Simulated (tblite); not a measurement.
CH3Cl2Ge: geometry relaxation

CH3Cl2Ge, multiplicity 2, computed with GFN2-xTB geometry optimisation, gas phase (tblite 0.8.0).

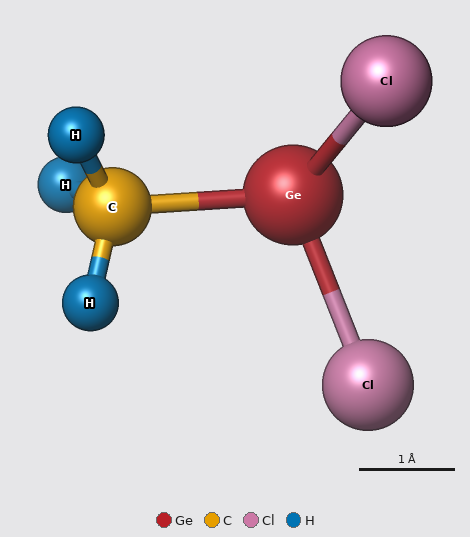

**Figure 1.** The starting structure (ball-and-stick view, seen at a tilt). Sticks mark near contacts.

Input
```
{"job": {"kind": "relax", "xc": "GFN2-xTB", "basis": "xTB"}, "charge": 0, "multiplicity": 2}
Ge     0.898877     0.228634    -0.559563
C     -0.908645    -0.145266    -0.011217
Cl     1.695390     2.018816     0.393806
Cl     2.098959    -1.484850    -0.064724
H     -1.396110     0.723749     0.501299
H     -0.894559    -1.022066     0.630368
H     -1.495183    -0.330841    -0.928889
```

The first line tells a small driver script what to run in tblite; the rest is the geometry in Å.

Command:
```bash
OMP_NUM_THREADS=1 python <driver script> task.json out
```

Log
```
step      E/eV     max force
  0    -401.74564    2.347
  1    -401.87334    1.456
  2    -401.93637    0.782
  3    -401.96574    0.423
  4    -401.98071    0.374
  5    -401.98666    0.229
  6    -401.99267    0.237
  7    -401.99925    0.284
  8    -402.00569    0.358
  9    -402.01148    0.308
 10    -402.01630    0.230
 11    -402.02090    0.245
 12    -402.02426    0.161
 13    -402.02545    0.086
 14    -402.02586    0.059
 15    -402.02609    0.049
 16    -402.02631    0.052
 17    -402.02653    0.062
 18    -402.02678    0.067
 19    -402.02711    0.064
 20    -402.02752    0.068
 21    -402.02783    0.053
 22    -402.02798    0.032
 23    -402.02805    0.030
 24    -402.02813    0.035
 25    -402.02822    0.034
 26    -402.02829    0.027
 27    -402.02834    0.023
 28    -402.02838    0.025
 29    -402.02844    0.027
 30    -402.02849    0.023
 31    -402.02852    0.013
 32    -402.02853    0.011
 33    -402.02854    0.013
 34    -402.02857    0.021
 35    -402.02861    0.034
 36    -402.02872    0.049
 37    -402.02892    0.065
 38    -402.02930    0.093
 39    -402.02991    0.105
 40    -402.03081    0.100
 41    -402.03171    0.057
 42    -402.03174    0.101
 43    -402.03214    0.058
 44    -402.03239    0.064
 45    -402.03365    0.215
 46    -402.03537    0.082
 47    -402.03721    0.073
 48    -402.03041    0.511
 49    -402.03874    0.087
 50    -402.03961    0.084
 51    -402.03342    0.477
 52    -402.04117    0.078
 53    -402.04201    0.068
 54    -402.04227    0.221
 55    -402.04361    0.076
 56    -402.04397    0.069
 57    -402.04450    0.061
 58    -402.04463    0.046
 59    -402.04486    0.032
 60    -402.04506    0.044
 61    -402.04525    0.019
 62    -402.04531    0.016
 63    -402.04533    0.021
 64    -402.04536    0.027
 65    -402.04543    0.033
 66    -402.04553    0.036
 67    -402.04565    0.031
 68    -402.04575    0.020
 69    -402.04580    0.009
 70    -402.04581    0.005
```

Trajectory as extended XYZ (Å, eV, eV/Å), 30 of the 36 frames kept, from step=0 to step=70
```
7
Properties=species:S:1:pos:R:3:forces:R:3 step=0 energy=-401.74564
Ge    0.8989    0.2286   -0.5596    1.6550   0.6980  -1.4690
C    -0.9086   -0.1453   -0.0112   -2.2300   0.4120   0.6030
Cl    1.6954    2.0188    0.3938    0.0070  -0.0070   0.3280
Cl    2.0990   -1.4848   -0.0647    0.1740  -0.2280   0.3290
H    -1.3961    0.7237    0.5013    0.4870  -0.7750  -0.2990
H    -0.8946   -1.0221    0.6304   -0.2560   0.0390  -0.0220
H    -1.4952   -0.3308   -0.9289    0.1630  -0.1390   0.5300
7
Properties=species:S:1:pos:R:3:forces:R:3 step=2 energy=-401.93637
Ge    0.9482    0.2518   -0.6123    0.2960   0.1960  -0.6970
C    -0.9647   -0.1414    0.0035    0.1640  -0.1680  -0.1200
Cl    1.6966    2.0190    0.4073    0.0590  -0.0080   0.2610
Cl    2.1062   -1.4931   -0.0517    0.1210  -0.0500   0.2230
H    -1.3868    0.7089    0.4991   -0.1340   0.2620   0.2790
H    -0.9051   -1.0196    0.6298   -0.1800  -0.0460   0.0920
H    -1.4957   -0.3374   -0.9146   -0.3260  -0.1870  -0.0370
7
Properties=species:S:1:pos:R:3:forces:R:3 step=4 energy=-401.98071
Ge    0.9837    0.2708   -0.6714   -0.0930  -0.0660  -0.1050
C    -0.9777   -0.1451    0.0027    0.3260   0.0510  -0.1760
Cl    1.7005    2.0175    0.4275    0.0300  -0.1130   0.1140
Cl    2.1155   -1.4973   -0.0340    0.0190   0.1630   0.0790
H    -1.3885    0.7146    0.5119    0.0260   0.0320   0.0500
H    -0.9190   -1.0214    0.6350   -0.0350   0.0290   0.0250
H    -1.5157   -0.3510   -0.9108   -0.2740  -0.0960   0.0130
7
Properties=species:S:1:pos:R:3:forces:R:3 step=8 energy=-402.00569
Ge    0.9837    0.2679   -0.7097   -0.0060   0.0390   0.0640
C    -0.9515   -0.1395   -0.0250   -0.3480  -0.0610   0.0610
Cl    1.7053    1.9854    0.4552   -0.0430  -0.1740  -0.0160
Cl    2.1224   -1.4611   -0.0118    0.0130   0.1030   0.0230
H    -1.3691    0.7106    0.5121    0.1860  -0.0080  -0.1530
H    -0.9239   -1.0053    0.6323    0.1610   0.0480  -0.0690
H    -1.5682   -0.3699   -0.8920    0.0360   0.0540   0.0910
7
Properties=species:S:1:pos:R:3:forces:R:3 step=10 energy=-402.01630
Ge    0.9760    0.2659   -0.7177   -0.0030   0.0570  -0.0350
C    -0.9559   -0.1414   -0.0371   -0.1340  -0.0500   0.0690
Cl    1.7044    1.9543    0.4670   -0.0420  -0.0840   0.0100
Cl    2.1262   -1.4322    0.0001    0.0480  -0.0060   0.0340
H    -1.3455    0.7100    0.5004    0.0390   0.2260  -0.0090
H    -0.9123   -0.9934    0.6256    0.1520  -0.1540   0.0670
H    -1.5941   -0.3749   -0.8772   -0.0590   0.0110  -0.1340
7
Properties=species:S:1:pos:R:3:forces:R:3 step=12 energy=-402.02426
Ge    0.9722    0.2691   -0.7317   -0.0640  -0.0400  -0.0540
C    -0.9713   -0.1465   -0.0421    0.0860   0.0100   0.0210
Cl    1.7008    1.9224    0.4795   -0.0280   0.0290   0.0440
Cl    2.1335   -1.4087    0.0137    0.0440  -0.0480   0.0090
H    -1.3223    0.7244    0.4899   -0.0390   0.1540   0.0250
H    -0.8929   -0.9934    0.6244    0.0580  -0.1020   0.0530
H    -1.6211   -0.3792   -0.8726   -0.0570  -0.0030  -0.0970
7
Properties=species:S:1:pos:R:3:forces:R:3 step=14 energy=-402.02586
Ge    0.9695    0.2680   -0.7342   -0.0280  -0.0460  -0.0230
C    -0.9735   -0.1469   -0.0401    0.0220   0.0170  -0.0010
Cl    1.6984    1.9204    0.4818   -0.0350   0.0170   0.0280
Cl    2.1362   -1.4093    0.0148    0.0240  -0.0250  -0.0070
H    -1.3210    0.7324    0.4886   -0.0070   0.0080  -0.0160
H    -0.8871   -0.9979    0.6261    0.0100   0.0180  -0.0120
H    -1.6238   -0.3786   -0.8759    0.0140   0.0120   0.0310
7
Properties=species:S:1:pos:R:3:forces:R:3 step=16 energy=-402.02631
Ge    0.9665    0.2643   -0.7350    0.0290  -0.0080   0.0020
C    -0.9716   -0.1456   -0.0394   -0.0210   0.0110   0.0040
Cl    1.6952    1.9218    0.4835   -0.0480  -0.0180   0.0000
Cl    2.1382   -1.4118    0.0139    0.0100  -0.0120  -0.0130
H    -1.3217    0.7348    0.4874    0.0110  -0.0190  -0.0160
H    -0.8852   -0.9979    0.6258    0.0010   0.0390  -0.0120
H    -1.6227   -0.3773   -0.8751    0.0180   0.0080   0.0350
7
Properties=species:S:1:pos:R:3:forces:R:3 step=20 energy=-402.02752
Ge    0.9686    0.2538   -0.7423    0.0260   0.0210   0.0230
C    -0.9696   -0.1397   -0.0406    0.0390  -0.0030  -0.0220
Cl    1.6698    1.9104    0.4924   -0.0280  -0.0140  -0.0130
Cl    2.1490   -1.4157    0.0118   -0.0040  -0.0080  -0.0170
H    -1.3154    0.7431    0.4805    0.0070   0.0330   0.0350
H    -0.8761   -0.9881    0.6251   -0.0090  -0.0100   0.0530
H    -1.6275   -0.3756   -0.8658   -0.0300  -0.0190  -0.0580
7
Properties=species:S:1:pos:R:3:forces:R:3 step=22 energy=-402.02798
Ge    0.9730    0.2513   -0.7425   -0.0200   0.0000  -0.0020
C    -0.9676   -0.1372   -0.0412    0.0080  -0.0100  -0.0110
Cl    1.6569    1.9073    0.4937    0.0000   0.0150   0.0130
Cl    2.1525   -1.4206    0.0083    0.0000  -0.0060  -0.0090
H    -1.3138    0.7468    0.4803    0.0240   0.0040   0.0040
H    -0.8745   -0.9841    0.6281   -0.0120   0.0070   0.0280
H    -1.6277   -0.3753   -0.8656    0.0000  -0.0090  -0.0240
7
Properties=species:S:1:pos:R:3:forces:R:3 step=24 energy=-402.02813
Ge    0.9729    0.2513   -0.7412   -0.0130  -0.0030  -0.0070
C    -0.9667   -0.1375   -0.0415   -0.0200  -0.0090   0.0060
Cl    1.6550    1.9090    0.4936    0.0030   0.0110   0.0150
Cl    2.1524   -1.4228    0.0063   -0.0010   0.0000  -0.0070
H    -1.3127    0.7470    0.4810    0.0260  -0.0130  -0.0200
H    -0.8759   -0.9832    0.6308   -0.0120   0.0160   0.0030
H    -1.6263   -0.3757   -0.8679    0.0170  -0.0020   0.0110
7
Properties=species:S:1:pos:R:3:forces:R:3 step=26 energy=-402.02829
Ge    0.9717    0.2502   -0.7416    0.0090   0.0030  -0.0010
C    -0.9666   -0.1383   -0.0423   -0.0080  -0.0030   0.0130
Cl    1.6508    1.9093    0.4962    0.0000  -0.0020   0.0060
Cl    2.1534   -1.4242    0.0038   -0.0060   0.0070  -0.0090
H    -1.3080    0.7481    0.4795    0.0060   0.0010  -0.0260
H    -0.8769   -0.9803    0.6343   -0.0120  -0.0020  -0.0060
H    -1.6256   -0.3767   -0.8689    0.0110  -0.0030   0.0230
7
Properties=species:S:1:pos:R:3:forces:R:3 step=28 energy=-402.02838
Ge    0.9715    0.2494   -0.7429    0.0090   0.0070   0.0050
C    -0.9668   -0.1387   -0.0424    0.0180   0.0000   0.0040
Cl    1.6472    1.9077    0.4990    0.0010  -0.0050   0.0010
Cl    2.1543   -1.4239    0.0023   -0.0050   0.0050  -0.0090
H    -1.3041    0.7498    0.4766   -0.0100   0.0200  -0.0120
H    -0.8775   -0.9784    0.6361   -0.0100  -0.0180   0.0060
H    -1.6261   -0.3777   -0.8675   -0.0040  -0.0090   0.0050
7
Properties=species:S:1:pos:R:3:forces:R:3 step=32 energy=-402.02853
Ge    0.9725    0.2502   -0.7426   -0.0040   0.0030   0.0010
C    -0.9647   -0.1398   -0.0412   -0.0030   0.0020  -0.0020
Cl    1.6444    1.9077    0.5021    0.0060  -0.0040   0.0030
Cl    2.1538   -1.4242   -0.0025    0.0050  -0.0030  -0.0030
H    -1.3011    0.7536    0.4708   -0.0090  -0.0010  -0.0020
H    -0.8818   -0.9785    0.6402    0.0040   0.0090   0.0040
H    -1.6244   -0.3808   -0.8657    0.0010  -0.0060  -0.0010
7
Properties=species:S:1:pos:R:3:forces:R:3 step=34 energy=-402.02857
Ge    0.9721    0.2511   -0.7417    0.0030  -0.0040  -0.0010
C    -0.9644   -0.1397   -0.0411   -0.0200   0.0020   0.0050
Cl    1.6456    1.9079    0.5024    0.0050  -0.0030   0.0060
Cl    2.1539   -1.4250   -0.0038    0.0010   0.0030  -0.0050
H    -1.3028    0.7539    0.4701   -0.0030  -0.0110  -0.0090
H    -0.8822   -0.9780    0.6414    0.0060   0.0160  -0.0030
H    -1.6236   -0.3820   -0.8662    0.0080  -0.0040   0.0070
7
Properties=species:S:1:pos:R:3:forces:R:3 step=36 energy=-402.02872
Ge    0.9707    0.2540   -0.7397    0.0250  -0.0280  -0.0050
C    -0.9644   -0.1390   -0.0410   -0.0460   0.0020   0.0160
Cl    1.6483    1.9052    0.5075    0.0050   0.0020   0.0120
Cl    2.1566   -1.4273   -0.0111   -0.0150   0.0220  -0.0120
H    -1.3086    0.7571    0.4631    0.0030  -0.0220  -0.0160
H    -0.8828   -0.9721    0.6485    0.0100   0.0250  -0.0120
H    -1.6211   -0.3898   -0.8661    0.0190   0.0000   0.0170
7
Properties=species:S:1:pos:R:3:forces:R:3 step=38 energy=-402.02930
Ge    0.9680    0.2616   -0.7357    0.0570  -0.0720  -0.0090
C    -0.9670   -0.1359   -0.0405   -0.0620   0.0000   0.0240
Cl    1.6540    1.8899    0.5328    0.0030   0.0130   0.0220
Cl    2.1678   -1.4321   -0.0414   -0.0540   0.0550  -0.0240
H    -1.3271    0.7720    0.4311    0.0050  -0.0320  -0.0170
H    -0.8829   -0.9453    0.6770    0.0190   0.0330  -0.0160
H    -1.6141   -0.4220   -0.8622    0.0310   0.0040   0.0210
7
Properties=species:S:1:pos:R:3:forces:R:3 step=42 energy=-402.03174
Ge    0.9694    0.2773   -0.7213   -0.0240   0.0490  -0.0150
C    -0.9811   -0.1240   -0.0374   -0.0050  -0.0100   0.0240
Cl    1.6741    1.8268    0.6419   -0.0180  -0.0230  -0.0040
Cl    2.1982   -1.4371   -0.1706   -0.0550  -0.0150   0.0160
H    -1.3988    0.8221    0.2946    0.0240  -0.0930  -0.0310
H    -0.8835   -0.8231    0.7885    0.0180   0.0600  -0.0510
H    -1.5796   -0.5538   -0.8347    0.0610   0.0330   0.0600
7
Properties=species:S:1:pos:R:3:forces:R:3 step=44 energy=-402.03239
Ge    0.9691    0.2769   -0.7215   -0.0260   0.0530  -0.0260
C    -0.9786   -0.1251   -0.0372    0.0280   0.0000  -0.0020
Cl    1.6735    1.8317    0.6345   -0.0140  -0.0180   0.0030
Cl    2.1922   -1.4366   -0.1631   -0.0420  -0.0250   0.0200
H    -1.3950    0.8156    0.3027   -0.0020  -0.0050  -0.0060
H    -0.8838   -0.8292    0.7811    0.0350  -0.0020   0.0130
H    -1.5786   -0.5451   -0.8355    0.0220  -0.0040  -0.0010
7
Properties=species:S:1:pos:R:3:forces:R:3 step=46 energy=-402.03537
Ge    0.9629    0.2990   -0.7171    0.0120   0.0360  -0.0280
C    -0.9738   -0.1213   -0.0348   -0.0010   0.0170  -0.0190
Cl    1.6872    1.8004    0.6839   -0.0140  -0.0010   0.0130
Cl    2.1770   -1.4398   -0.2207   -0.0420  -0.0250   0.0130
H    -1.4338    0.8197    0.2346   -0.0120   0.0790   0.0210
H    -0.8764   -0.7637    0.8313    0.0510  -0.0420   0.0200
H    -1.5442   -0.6062   -0.8161    0.0070  -0.0640  -0.0210
7
Properties=species:S:1:pos:R:3:forces:R:3 step=48 energy=-402.03041
Ge    0.9542    0.3507   -0.7156    0.0590   0.0040   0.0670
C    -0.9680   -0.1080   -0.0293   -0.3580   0.0380   0.0670
Cl    1.7109    1.7167    0.8061   -0.0210  -0.0010  -0.0230
Cl    2.1392   -1.4466   -0.3539   -0.0600   0.0130  -0.0160
H    -1.5263    0.8327    0.0720    0.2520  -0.3910   0.0180
H    -0.8467   -0.6038    0.9447   -0.0690   0.1900  -0.4690
H    -1.4646   -0.7535   -0.7629    0.1980   0.1470   0.3560
7
Properties=species:S:1:pos:R:3:forces:R:3 step=50 energy=-402.03961
Ge    0.9590    0.3280   -0.7212    0.0090  -0.0040   0.0170
C    -0.9700   -0.1132   -0.0322   -0.0220   0.0320  -0.0270
Cl    1.6949    1.7558    0.7445   -0.0020   0.0290   0.0170
Cl    2.1502   -1.4440   -0.2822   -0.0410  -0.0130  -0.0090
H    -1.4792    0.8239    0.1556    0.0200   0.0350   0.0320
H    -0.8539   -0.6838    0.8834    0.0230   0.0020  -0.0490
H    -1.5022   -0.6784   -0.7868    0.0140  -0.0810   0.0190
7
Properties=species:S:1:pos:R:3:forces:R:3 step=54 energy=-402.04227
Ge    0.9529    0.3767   -0.7224    0.0220  -0.0130   0.0570
C    -0.9615   -0.0984   -0.0331   -0.1380  -0.0480  -0.0020
Cl    1.7116    1.7074    0.8241    0.0050   0.0230  -0.0030
Cl    2.0774   -1.4557   -0.3650   -0.0050   0.0020  -0.0250
H    -1.5450    0.8167    0.0585    0.1050  -0.1790  -0.0080
H    -0.8130   -0.5715    0.9387   -0.0440   0.0950  -0.1950
H    -1.4236   -0.7871   -0.7399    0.0550   0.1210   0.1760
7
Properties=species:S:1:pos:R:3:forces:R:3 step=56 energy=-402.04397
Ge    0.9548    0.3642   -0.7215    0.0080  -0.0020   0.0320
C    -0.9634   -0.1022   -0.0336   -0.0330  -0.0030  -0.0070
Cl    1.7072    1.7232    0.8013    0.0060   0.0270   0.0100
Cl    2.0925   -1.4535   -0.3412   -0.0040  -0.0130  -0.0170
H    -1.5263    0.8170    0.0877    0.0310  -0.0420  -0.0050
H    -0.8227   -0.6030    0.9201   -0.0020   0.0300  -0.0620
H    -1.4433   -0.7575   -0.7517   -0.0060   0.0030   0.0500
7
Properties=species:S:1:pos:R:3:forces:R:3 step=58 energy=-402.04463
Ge    0.9543    0.3743   -0.7180    0.0080   0.0140   0.0150
C    -0.9614   -0.0996   -0.0362   -0.0120  -0.0210   0.0120
Cl    1.7119    1.7198    0.8166    0.0040   0.0110   0.0050
Cl    2.0721   -1.4578   -0.3585    0.0150  -0.0170  -0.0100
H    -1.5371    0.8124    0.0712    0.0070  -0.0330  -0.0260
H    -0.8145   -0.5807    0.9257    0.0010   0.0170  -0.0220
H    -1.4265   -0.7802   -0.7398   -0.0220   0.0300   0.0270
7
Properties=species:S:1:pos:R:3:forces:R:3 step=60 energy=-402.04506
Ge    0.9563    0.3765   -0.7139    0.0000   0.0150  -0.0020
C    -0.9615   -0.0997   -0.0385    0.0230  -0.0180   0.0320
Cl    1.7116    1.7187    0.8268    0.0010  -0.0050  -0.0010
Cl    2.0705   -1.4610   -0.3700    0.0160  -0.0100  -0.0020
H    -1.5384    0.8108    0.0595   -0.0220   0.0120  -0.0220
H    -0.8127   -0.5682    0.9284    0.0010   0.0000   0.0060
H    -1.4271   -0.7890   -0.7312   -0.0200   0.0060  -0.0130
7
Properties=species:S:1:pos:R:3:forces:R:3 step=62 energy=-402.04531
Ge    0.9576    0.3788   -0.7117   -0.0020  -0.0030  -0.0020
C    -0.9616   -0.0999   -0.0382   -0.0080   0.0040   0.0120
Cl    1.7114    1.7136    0.8368    0.0000  -0.0120  -0.0050
Cl    2.0736   -1.4626   -0.3813    0.0060   0.0070  -0.0010
H    -1.5422    0.8110    0.0452    0.0020  -0.0110  -0.0010
H    -0.8120   -0.5563    0.9347   -0.0120   0.0070  -0.0070
H    -1.4281   -0.7964   -0.7244    0.0130   0.0070   0.0050
7
Properties=species:S:1:pos:R:3:forces:R:3 step=66 energy=-402.04553
Ge    0.9562    0.3835   -0.7101   -0.0060  -0.0020   0.0050
C    -0.9623   -0.0983   -0.0348   -0.0230  -0.0020  -0.0170
Cl    1.7188    1.7020    0.8467    0.0010  -0.0020   0.0000
Cl    2.0735   -1.4595   -0.3970    0.0040   0.0010  -0.0020
H    -1.5542    0.8073    0.0273    0.0180  -0.0140   0.0130
H    -0.8173   -0.5392    0.9465   -0.0140   0.0150  -0.0290
H    -1.4160   -0.8076   -0.7175    0.0200   0.0050   0.0300
7
Properties=species:S:1:pos:R:3:forces:R:3 step=68 energy=-402.04575
Ge    0.9550    0.3909   -0.7061   -0.0060   0.0090   0.0040
C    -0.9631   -0.0958   -0.0338   -0.0100  -0.0080  -0.0070
Cl    1.7274    1.6871    0.8650   -0.0010  -0.0030  -0.0020
Cl    2.0695   -1.4575   -0.4225    0.0060  -0.0060   0.0010
H    -1.5685    0.8017    0.0012    0.0090   0.0020   0.0070
H    -0.8228   -0.5096    0.9595   -0.0050   0.0070  -0.0180
H    -1.3987   -0.8288   -0.7022    0.0080  -0.0010   0.0150
7
Properties=species:S:1:pos:R:3:forces:R:3 step=70 energy=-402.04581
Ge    0.9547    0.3946   -0.7045   -0.0020   0.0050   0.0010
C    -0.9634   -0.0945   -0.0343   -0.0010  -0.0020   0.0020
Cl    1.7291    1.6793    0.8752   -0.0010  -0.0030  -0.0020
Cl    2.0678   -1.4573   -0.4349    0.0030  -0.0020   0.0010
H    -1.5735    0.8000   -0.0117    0.0010   0.0020   0.0000
H    -0.8240   -0.4941    0.9645   -0.0010   0.0010  -0.0040
H    -1.3920   -0.8397   -0.6932    0.0010   0.0000   0.0010
```

Summary

```json
{"quantity": "outcome", "value": "converged"}
{"quantity": "total energy", "value": "−402.0458 eV"}
{"quantity": "hardware", "value": "1 CPU thread, shared host"}
{"quantity": "wall time", "value": "1.3 s"}
{"quantity": "peak memory", "value": "0.18 GiB"}
```

Hardware: one thread of Arm Neoverse N1. The machine was shared with other jobs.
